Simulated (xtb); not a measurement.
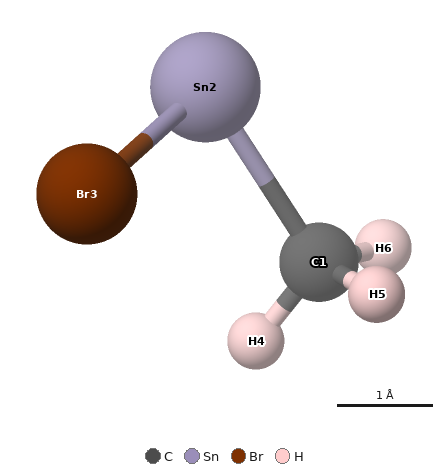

*The input geometry (ball-and-stick view, seen at a tilt; atoms are numbered from 1 in the order of the input). Sticks mark near contacts.*

Bond lengths as drawn: Br–Sn 2.53 Å, C–H 1.09 Å and C–Sn 2.27 Å.

# Frequency calculation of CH3BrSn

- system: CH3BrSn, SMILES [CH3][Sn][Br]
- method: GFN2-xTB (xtb 6.7.1 later snapshot)

The geometry was optimised with GFN2-xTB.

**Input (coord)**
```
$coord
     -0.805798116802      0.906898464469     -0.612157880811  c
      0.555655069685     -0.583604119068      3.164459779253  sn
      3.417701977214     -3.899563241733      1.267477106309  br
     -1.693874909070     -0.597002277292     -1.717042951357  h
      0.780041149723      1.609101795119     -1.736280363306  h
     -2.173940933769      2.443226906529     -0.453761037045  h
$end
```

**File .CHRG**
```
0
```

**File .UHF**
```
0
```

**File xcontrol**
```
$symmetry
   desy=0.0001
$end
```

Hardware: 1 thread of Arm Neoverse V2, 24 GiB of memory available, shared host.

Launch command:
```bash
xtb coord --input xcontrol --gfn2 --hess > out.txt 2> xtb.err
```

**Output**
```
* xtb version 6.7.1
   ID    Z sym.   atoms
    1    6 c      1
    2   50 sn     2
    3   35 br     3
    4    1 h      4-6

           -------------------------------------------------
          |                Calculation Setup                |
           -------------------------------------------------

          program call               : xtb coord --input xcontrol --gfn2 --hess
          coordinate file            : coord
          omp threads                :                     1

           -------------------------------------------------
          |                 G F N 2 - x T B                 |
           -------------------------------------------------

      * Hamiltonian:
        H0-scaling (s, p, d)           1.850000    2.230000    2.230000
        zeta-weighting                 0.500000
      * Dispersion:
        s8                             2.700000
        a1                             0.520000
        a2                             5.000000
        s9                             5.000000
      * Repulsion:
        kExp                           1.500000    1.000000
        rExp                           1.000000
      * Coulomb:
        alpha                          2.000000
        third order                    shell-resolved
        anisotropic                    true
        a3                             3.000000
        a5                             4.000000
        cn-shift                       1.200000
        cn-exp                         4.000000
        max-rad                        5.000000

          ...................................................
          :                      SETUP                      :
          :.................................................:
          :  # basis functions                  27          :
          :  # atomic orbitals                  25          :
          :  # shells                           11          :
          :  # electrons                        18          :
          :  max. iterations                   250          :
          :  Hamiltonian                  GFN2-xTB          :
          :  restarted?                      false          :
          :  GBSA solvation                  false          :
          :  PC potential                    false          :
          :  electronic temp.          300.0000000     K    :
          :  accuracy                    1.0000000          :
          :  -> integral cutoff          0.2500000E+02      :
          :  -> integral neglect         0.1000000E-07      :
          :  -> SCF convergence          0.1000000E-05 Eh   :
          :  -> wf. convergence          0.1000000E-03 e    :
          :  Broyden damping             0.4000000          :
          :  net charge                          0          :
          :  unpaired electrons                  0          :
          ...................................................

 iter      E             dE          RMSdq      gap      omega  full diag
   1     -9.2643305 -0.926433E+01  0.317E+01    0.97       0.0  T
   2     -9.2176189  0.467116E-01  0.230E+01    6.43       1.0  T
   3     -9.9723052 -0.754686E+00  0.113E+01    2.68       1.0  T
   4     -9.9271419  0.451632E-01  0.101E+01    3.04       1.0  T
   5     -9.9734928 -0.463509E-01  0.664E+00    2.64       1.0  T
   6     -9.9806830 -0.719016E-02  0.283E+00    2.86       1.0  T
   7     -9.9779249  0.275806E-02  0.206E+00    3.16       1.0  T
   8     -9.9818758 -0.395088E-02  0.793E-01    2.97       1.0  T
   9     -9.9816589  0.216895E-03  0.391E-01    2.96       1.0  T
  10     -9.9821306 -0.471745E-03  0.199E-01    3.03       1.0  T
  11     -9.9821476 -0.170060E-04  0.634E-02    3.02       1.0  T
  12     -9.9821506 -0.291963E-05  0.349E-02    3.02       1.2  T
  13     -9.9821508 -0.209771E-06  0.143E-02    3.02       2.9  T
  14     -9.9821509 -0.151556E-06  0.433E-03    3.02       9.4  T
  15     -9.9821509 -0.216251E-08  0.114E-03    3.02      35.8  T
  16     -9.9821509 -0.481682E-09  0.489E-04    3.02      83.4  T
  17     -9.9821509 -0.573852E-10  0.142E-04    3.02     288.0  T

   *** convergence criteria satisfied after 17 iterations ***

         #    Occupation            Energy/Eh            Energy/eV
      -------------------------------------------------------------
         1        2.0000           -0.8373542             -22.7856
       ...           ...                  ...                  ...
         3        2.0000           -0.5670415             -15.4300
         4        2.0000           -0.4643855             -12.6366
         5        2.0000           -0.4616354             -12.5617
         6        2.0000           -0.4264459             -11.6042
         7        2.0000           -0.4109045             -11.1813
         8        2.0000           -0.4091110             -11.1325
         9        2.0000           -0.3806420             -10.3578 (HOMO)
        10                         -0.2697635              -7.3406 (LUMO)
        11                         -0.1852834              -5.0418
        12                         -0.1715854              -4.6691
        13                         -0.1006236              -2.7381
        14                         -0.0854314              -2.3247
       ...                                ...                  ...
        25                          0.7248187              19.7233
      -------------------------------------------------------------
                  HL-Gap            0.1108785 Eh            3.0172 eV
             Fermi-level           -0.3252027 Eh           -8.8492 eV

 SCC (total)                   0 d,  0 h,  0 min,  0.003 sec
 SCC setup                      ...        0 min,  0.000 sec (  1.414%)
 Dispersion                     ...        0 min,  0.000 sec (  0.583%)
 classical contributions        ...        0 min,  0.000 sec (  0.121%)
 integral evaluation            ...        0 min,  0.000 sec ( 12.363%)
 iterations                     ...        0 min,  0.002 sec ( 65.238%)
 molecular gradient             ...        0 min,  0.001 sec ( 19.031%)
 printout                       ...        0 min,  0.000 sec (  0.974%)

         :::::::::::::::::::::::::::::::::::::::::::::::::::::
         ::                     SUMMARY                     ::
         :::::::::::::::::::::::::::::::::::::::::::::::::::::
         :: total energy              -9.928785596955 Eh    ::
         :: gradient norm              0.000071214101 Eh/a0 ::
         :: HOMO-LUMO gap              3.017158750777 eV    ::
         ::.................................................::
         :: SCC energy                -9.982150539194 Eh    ::
         :: -> isotropic ES            0.002224941421 Eh    ::
         :: -> anisotropic ES          0.002575212196 Eh    ::
         :: -> anisotropic XC         -0.009951647417 Eh    ::
         :: -> dispersion             -0.003589969123 Eh    ::
         :: repulsion energy           0.053364942239 Eh    ::
         :: add. restraining           0.000000000000 Eh    ::
         :: total charge               0.000000000000 e     ::
         :::::::::::::::::::::::::::::::::::::::::::::::::::::

           -------------------------------------------------
          |                Numerical Hessian                |
           -------------------------------------------------
step length          :   0.00500
SCC accuracy         :   0.30000
Hessian scale factor :   1.00000
frozen atoms in %    :   0.00000    0
RMS gradient         :   0.00007
estimated CPU  time      0.00 min

writing file <hessian>, containing the non-mass-weighted Hessian matrix in atomic units (Eₕ/Bohr²).

 projected vibrational frequencies (cm⁻¹)
eigval :       -0.00    -0.00    -0.00     0.00     0.00     0.00
eigval :       63.25   122.34   237.59   458.54   535.80   612.58
eigval :     1256.40  1451.07  1454.86  2934.14  2940.74  2956.65
           -------------------------------------------------
          |                Property Printout                |
           -------------------------------------------------

    * Orbital Energies and Occupations

         #    Occupation            Energy/Eh            Energy/eV
      -------------------------------------------------------------
         1        2.0000           -0.8373541             -22.7856
         2        2.0000           -0.8007249             -21.7888
         3        2.0000           -0.5670417             -15.4300
         4        2.0000           -0.4643857             -12.6366
         5        2.0000           -0.4616355             -12.5617
         6        2.0000           -0.4264456             -11.6042
         7        2.0000           -0.4109042             -11.1813
         8        2.0000           -0.4091105             -11.1325
         9        2.0000           -0.3806420             -10.3578 (HOMO)
        10                         -0.2697634              -7.3406 (LUMO)
        11                         -0.1852834              -5.0418
        12                         -0.1715854              -4.6691
        13                         -0.1006236              -2.7381
        14                         -0.0854314              -2.3247
        15                         -0.0456080              -1.2411
        16                         -0.0002251              -0.0061
        17                          0.0665758               1.8116
        18                          0.0676123               1.8398
        19                          0.0964821               2.6254
        20                          0.0967275               2.6321
       ...                                ...                  ...
        25                          0.7248187              19.7233
      -------------------------------------------------------------
                  HL-Gap            0.1108787 Eh            3.0172 eV
             Fermi-level           -0.3252027 Eh           -8.8492 eV

     #   Z          covCN         q      C6AA      α(0)
     1   6          3.624    -0.216    25.325     7.253
     2  50          1.682     0.342   449.541    45.586
     3  35          0.830    -0.250   191.768    22.327
     4   1          0.924     0.048     2.342     2.393
     5   1          0.924     0.048     2.347     2.396
     6   1          0.924     0.028     2.618     2.530

 Mol. C6AA /au·bohr⁶  :       1966.035636
 Mol. C8AA /au·bohr⁸  :     150276.236794
 Mol. α(0) /au        :         82.485177

Wiberg/Mayer (AO) data.
largest (>0.10) Wiberg bond orders for each atom

 ---------------------------------------------------------------------------
     #   Z sym  total        # sym  WBO       # sym  WBO       # sym  WBO
 ---------------------------------------------------------------------------
     1   6      3.933 --     2      1.077     6      0.957     4      0.940
                             5      0.940
     2  50      2.471 --     3      1.245     1      1.077
     3  35      1.269 --     2      1.245
     4   1      0.998 --     1      0.940
     5   1      0.998 --     1      0.940
     6   1      0.999 --     1      0.957
 ---------------------------------------------------------------------------

Topologies differ in total number of bonds
Writing topology from bond orders to xtbtopo.mol

molecular dipole:
                 x           y           z       tot (Debye)
 q only:       -0.594       0.695       0.721
   full:       -1.573       1.833       1.572       7.325
molecular quadrupole (traceless):
                xx          xy          yy          xz          yz          zz
 q only:       -2.497       5.008      -3.846      -0.726       0.912       6.343
  q+dip:       -6.916      12.812     -10.412      -0.898       1.261      17.328
   full:       -5.149      15.912      -9.484      -1.229       1.506      14.633

           -------------------------------------------------
          |               Frequency Printout                |
           -------------------------------------------------
Molecule has no symmetry elements
It seems to be the C1 point group
 projected vibrational frequencies (cm⁻¹)
eigval :       -0.00    -0.00    -0.00     0.00     0.00     0.00
eigval :       63.25   122.34   237.59   458.54   535.80   612.58
eigval :     1256.40  1451.07  1454.86  2934.14  2940.74  2956.65
 reduced masses (amu)
    1:      3.20    2:     27.19    3:     54.02    4:     60.05    5:     33.99    6:     11.09
    7:      1.02    8:      3.54    9:     60.57   10:      4.44   11:      1.14   12:      1.19
   13:      1.18   14:      1.07   15:      1.07   16:      1.09   17:      1.06   18:      1.06
 IR intensities (km·mol⁻¹)
    1:      0.61    2:      4.47    3:      2.37    4:      2.16    5:      0.04    6:      5.22
    7:      0.57    8:      2.36    9:      7.89   10:     70.63   11:     29.39   12:     58.22
   13:      2.87   14:      1.13   15:      2.08   16:     26.29   17:     86.70   18:     26.82
 Raman intensities (Ä⁴*amu⁻¹)
    1:      0.00    2:      0.00    3:      0.00    4:      0.00    5:      0.00    6:      0.00
    7:      0.00    8:      0.00    9:      0.00   10:      0.00   11:      0.00   12:      0.00
   13:      0.00   14:      0.00   15:      0.00   16:      0.00   17:      0.00   18:      0.00
 output can be read by thermo (or use thermo option).
 writing <g98.out> molden fake output.
 recommended (thermochemical) frequency scaling factor: 1.0
           -------------------------------------------------
          |             Thermodynamic Functions             |
           -------------------------------------------------

c1  symmetry found (for desy threshold:  0.10E-03) used in thermo

          ...................................................
          :                      SETUP                      :
          :.................................................:
          :  # frequencies                          12      :
          :  # imaginary freq.                       0      :
          :  linear?                             false      :
          :  only rotor calc.                    false      :
          :  symmetry                               c1      :
          :  rotational number                       1      :
          :  scaling factor                  1.0000000      :
          :  rotor cutoff                   50.0000000 cm⁻¹ :
          :  imag. cutoff                  -20.0000000 cm⁻¹ :
          :.................................................:

    mode    ω/cm⁻¹     T·S(HO)/kcal·mol⁻¹    T·S(FR)/kcal·mol⁻¹   T·S(vib)
   ------------------------------------------------------------------------
       1     63.25    -1.29786 ( 71.92%)    -0.98661 ( 28.08%)    -1.21046
       2    122.34    -0.91327 ( 97.29%)    -0.79134 (  2.71%)    -0.90996
       3    237.59    -0.54289 ( 99.80%)    -0.59478 (  0.20%)    -0.54300
   ------------------------------------------------------------------------

   temp. (K)  partition function   enthalpy   heat capacity  entropy
                                   cal/mol     cal/K/mol   cal/K/mol   J/K/mol
 298.15  VIB   16.1                 1655.608      9.250     10.768
         ROT  0.239E+06              888.727      2.981     27.588
         INT  0.384E+07             2544.336     12.231     38.357
         TR   0.955E+26             1481.212      4.968     41.981
         TOT                        4025.5479    17.1987    80.3375   336.1320

       T/K    H(0)-H(T)+PV         H(T)/Eh          T*S/Eh         G(T)/Eh
   ------------------------------------------------------------------------
    298.15    0.641512E-02    0.406422E-01    0.381709E-01    0.247126E-02
   ------------------------------------------------------------------------

         :::::::::::::::::::::::::::::::::::::::::::::::::::::
         ::                  THERMODYNAMIC                  ::
         :::::::::::::::::::::::::::::::::::::::::::::::::::::
         :: total free energy          -9.926314332053 Eh   ::
         ::.................................................::
         :: total energy               -9.928785596962 Eh   ::
         :: zero point energy           0.034227070972 Eh   ::
         :: G(RRHO) w/o ZPVE           -0.031755806062 Eh   ::
         :: G(RRHO) contrib.            0.002471264909 Eh   ::
         :::::::::::::::::::::::::::::::::::::::::::::::::::::

           -------------------------------------------------
          | TOTAL ENERGY               -9.928785596962 Eh   |
          | TOTAL ENTHALPY             -9.888143407042 Eh   |
          | TOTAL FREE ENERGY          -9.926314332053 Eh   |
          | GRADIENT NORM               0.000070737685 Eh/α |
          | HOMO-LUMO GAP               3.017161704178 eV   |
           -------------------------------------------------

------------------------------------------------------------------------
------------------------------------------------------------------------
 total:
 *  cpu-time:     0 d,  0 h,  0 min,  0.071 sec
 * ratio c/w:     1.000 speedup
 SCF:
 *  cpu-time:     0 d,  0 h,  0 min,  0.003 sec
 * ratio c/w:     1.000 speedup
 analytical hessian:
 *  cpu-time:     0 d,  0 h,  0 min,  0.062 sec
 * ratio c/w:     1.000 speedup
```

**File vibspectrum**
```
$vibrational spectrum
#  mode     symmetry     wave number   IR intensity    selection rules
#                         cm**(-1)      (km*mol⁻¹)        IR
     1                      -0.00         0.00000          -
     2                      -0.00         0.00000          -
     3                      -0.00         0.00000          -
     4                       0.00         0.00000          -
     5                       0.00         0.00000          -
     6                       0.00         0.00000          -
     7        a             63.25         0.56510         YES
     8        a            122.34         2.35964         YES
     9        a            237.59         7.88622         YES
    10        a            458.54        70.63050         YES
    11        a            535.80        29.39327         YES
    12        a            612.58        58.22281         YES
    13        a           1256.40         2.86677         YES
    14        a           1451.07         1.13246         YES
    15        a           1454.86         2.08406         YES
    16        a           2934.14        26.29364         YES
    17        a           2940.74        86.69789         YES
    18        a           2956.65        26.81641         YES
$end
```

**Standard error**
```
normal termination of xtb
```

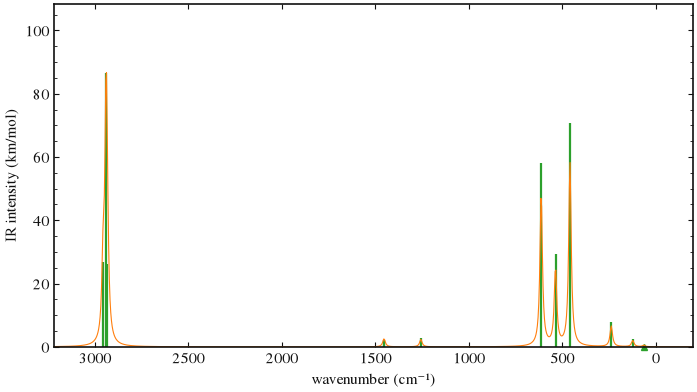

*Harmonic infrared spectrum, unscaled: sticks (degenerate modes added up, dark ones marked on the axis) with a Lorentzian envelope of 16 cm⁻¹ full width, scaled to the tallest stick.*

12 modes from 63 to 2957 cm⁻¹, none imaginary. The strongest line is at 2941 cm⁻¹ (87 km/mol). All modes, in cm⁻¹ (km/mol): 63 (0.6), 122 (2.4), 238 (7.9), 459 (71), 536 (29), 613 (58), 1256 (2.9), 1451 (1.1), 1455 (2.1), 2934 (26), 2941 (87), 2957 (27).

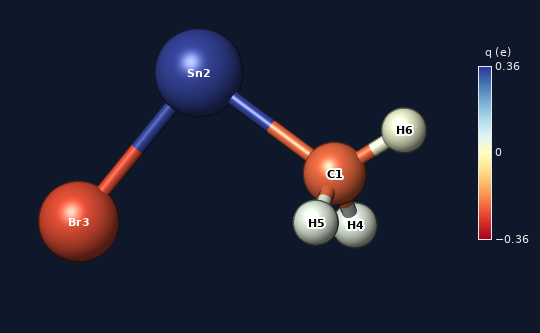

*Mulliken charges, as the colour of each atom (ball-and-stick view, seen at a tilt; atoms are numbered from 1 in the order of the input).*

By element: C −0.22, Sn +0.34, Br −0.25 and H +0.03 to +0.05 e.

**Summary**

```tsv
quantity	value
outcome	converged
electrons treated	18
total energy	−9.928786 hartree
dispersion energy	−0.003590 hartree
basis functions	27
HOMO	−10.36 eV
LUMO	−7.34 eV
zero-point energy	0.034227 hartree
dipole moment	7.33 D
wavenumbers, lowest and highest	63 and 2957 cm⁻¹
peak memory	0.075 GiB
```

**Notes**

Settings chosen away from the usual ones: method = gfn2-xtb; task = frequencies; x = {"symmetry_threshold": 0.0001}; geo = {"prev": "A"}.
